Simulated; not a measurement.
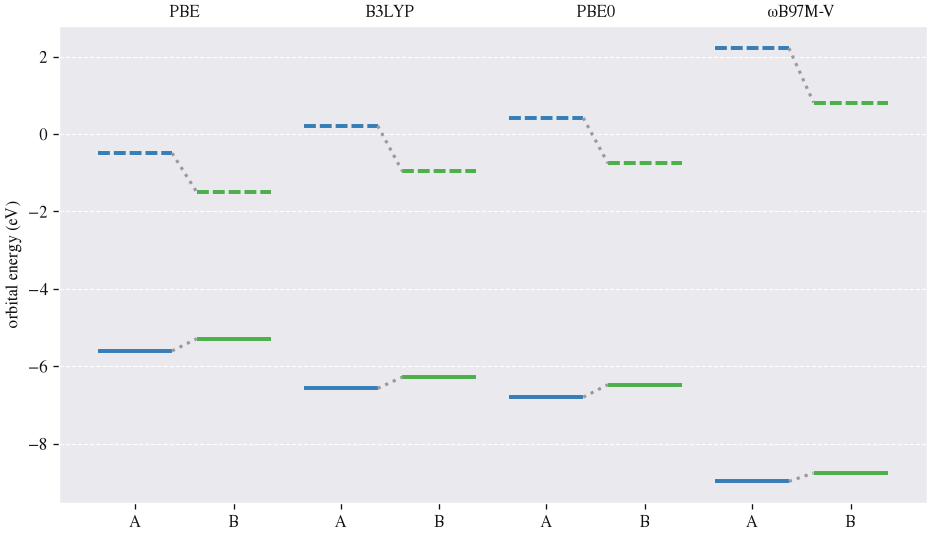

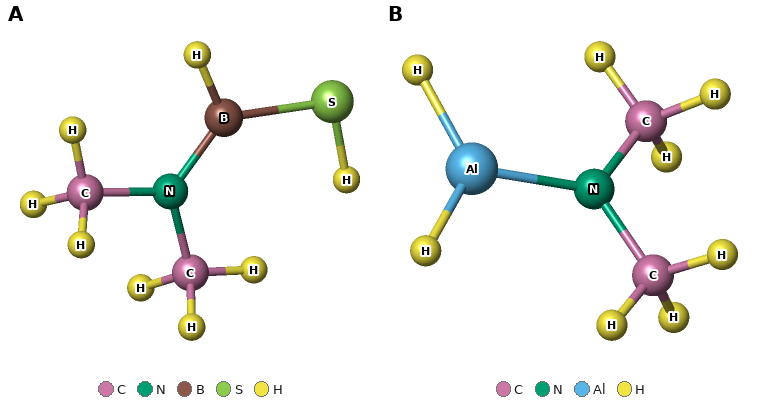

One change: A, C₂H₈BNS (SMILES CN(C)BS), becomes B, C₂H₈AlN (SMILES C[N](C)[AlH2]). BH₂S (bound through B) on N is replaced by AlH₂. HOMO (solid) and LUMO (dashed) computed in def2-TZVPP at PBE0-D4/def2-TZVP geometries, both minima by their frequencies, gas phase. Empty levels above zero depend strongly on the basis.

Question: What does the change do to HOMO and LUMO?

Answer: PBE: the HOMO rises by 0.31 eV, the LUMO falls by 1.01 eV, and the separation goes from 5.11 to 3.79 eV. B3LYP: the HOMO rises by 0.29 eV, the LUMO falls by 1.17 eV, and the separation goes from 6.79 to 5.32 eV. PBE0: the HOMO rises by 0.32 eV, the LUMO falls by 1.18 eV, and the separation goes from 7.22 to 5.72 eV. ωB97M-V: the HOMO rises by 0.22 eV, the LUMO falls by 1.41 eV, and the separation goes from 11.20 to 9.57 eV.

Question: Do the functionals agree on the effect?

Answer: They agree on the direction for both levels; the HOMO shift lies between 0.22 and 0.32 eV and the LUMO shift between −1.41 and −1.01 eV, while the separations themselves differ by up to 6.1 eV between functionals.

Known limits of this run: one conformer of each flexible molecule.
